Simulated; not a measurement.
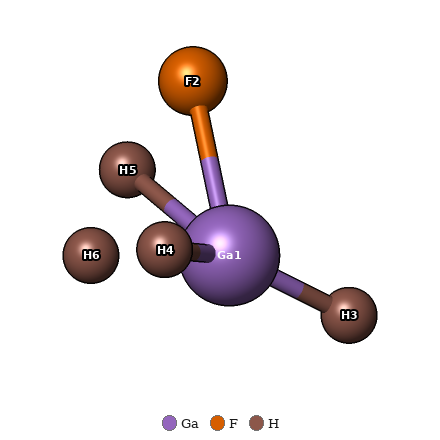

The system is the reacting system FGaH4 (fragments FGaH₂ + H₂ where the first distance is long, GaH₃ + FH where the second is long); the picture shows the reference structure. Coordinates scanned: (1) distance Ga1–H6 (bond that forms); (2) distance H5–H6 (bond that breaks). Relaxed at each point: all other coordinates. The grid has 12 × 12 points. Points are written as (first, second). Energies: kcal/mol, counted from the lowest grid point. Energies and slopes of some neighbouring points disagree (a jump in structure or state, or too coarse a mesh). The reference is spin-restricted, so regions where a bond is pulled apart into radicals lie too high. All numbers below come from RKS PBE0-D4/def2-TZVP.

Its coordinates:

```yaml
atoms:
  - { symbol: Ga, position_ang: [-0.4830, -0.3276, -0.4333] }
  - { symbol: F, position_ang: [0.4008, -0.1877, 1.4923] }
  - { symbol: H, position_ang: [0.1540, -1.5330, -1.1616] }
  - { symbol: H, position_ang: [-1.8506, 0.3910, -0.3810] }
  - { symbol: H, position_ang: [0.8253, 0.5895, 0.6656] }
  - { symbol: H, position_ang: [0.9535, 1.0679, -0.1820] }
```

Range: distance Ga1–H6 (bond that forms) from 1.377 to 2.577 Å; distance H5–H6 (bond that breaks) from 0.666 to 2.466 Å.

What landscape does the calculation give?

The lowest grid point is at (2.577 Å, 0.756 Å). It lies on the edge of the grid, but the force there points inwards, so the minimum lies inside the range. Some other grid points that lie below all their computed neighbours, which need not make them true minima: (1.614 Å, 2.264 Å) (14.6 kcal/mol higher). The highest grid point, (2.577 Å, 2.466 Å), lies 60.8 kcal/mol above the lowest.

| second ↓, first → | 1.377 | 1.437 | 1.519 | 1.614 | 1.716 | 1.825 | 1.940 | 2.059 | 2.183 | 2.311 | 2.442 | 2.577 |
| --- | --- | --- | --- | --- | --- | --- | --- | --- | --- | --- | --- | --- |
| 2.466 | 23.1 | 18.4 | 15.1 | 14.6 | 16.7 | 20.8 | 26.4 | 32.8 | 39.8 | 47.0 | 54.0 | 60.8 |
| 2.264 | 23.4 | 18.6 | 15.2 | 14.6 | 16.6 | 20.6 | 26.0 | 32.2 | 39.1 | 46.0 | 52.9 | 59.5 |
| 2.067 | 23.7 | 18.9 | 15.4 | 14.7 | 16.5 | 20.3 | 25.5 | 31.6 | 38.2 | 44.9 | 51.5 | 57.8 |
| 1.875 | 24.3 | 19.4 | 15.8 | 14.8 | 16.5 | 20.1 | 25.0 | 30.8 | 37.2 | 43.6 | 49.9 | 55.9 |
| 1.689 | 25.0 | 20.0 | 16.3 | 15.2 | 16.6 | 19.9 | 24.6 | 30.1 | 36.0 | 42.1 | 48.0 | 53.6 |
| 1.510 | 26.2 | 21.1 | 17.1 | 15.8 | 17.0 | 20.0 | 24.3 | 29.4 | 34.9 | 40.4 | 45.7 | 50.7 |
| 1.338 | 27.9 | 22.9 | 18.8 | 17.2 | 18.0 | 20.6 | 24.4 | 28.8 | 33.6 | 38.2 | 42.5 | 46.2 |
| 1.174 | 47.3 | 40.4 | 34.0 | 29.7 | 34.1 | 21.9 | 24.6 | 27.7 | 30.7 | 32.4 | 32.8 | 33.2 |
| 1.021 | 46.1 | 38.7 | 31.3 | 25.6 | 21.7 | 21.5 | 19.3 | 18.0 | 17.3 | 17.0 | 17.0 | 17.2 |
| 0.880 | 38.7 | 30.8 | 22.7 | 16.2 | 11.6 | 9.9 | 7.6 | 6.2 | 5.3 | 4.9 | 4.8 | 4.9 |
| 0.756 | 36.2 | 28.0 | 19.6 | 13.9 | 8.9 | 5.3 | 3.0 | 1.5 | 0.6 | 0.2 | 0.0 | 0.0 |
| 0.666 | 41.0 | 32.7 | 24.2 | 17.2 | 12.2 | 9.2 | 6.8 | 5.2 | 4.3 | 3.8 | 3.6 | 3.5 |

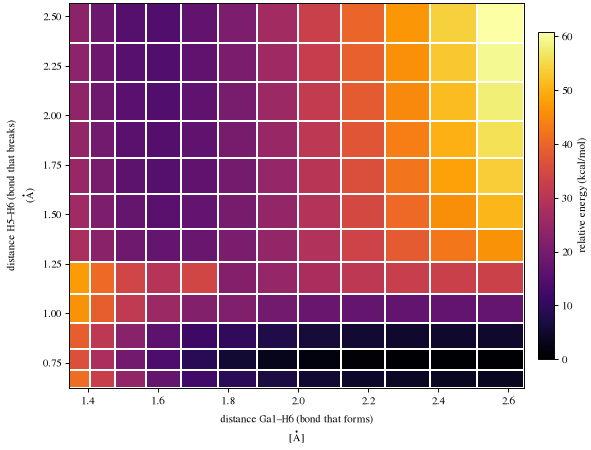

In the figure: one coloured cell a grid point.

Each point was launched as `dft run input.yaml --threads 1 --pin off --max-ram 2560MiB --backend cpu --events-out ev --progress --plain --runs-dir out`. Time for the 144 points that were run: 21 min on 1 thread of Arm Neoverse V2, on a shared host.
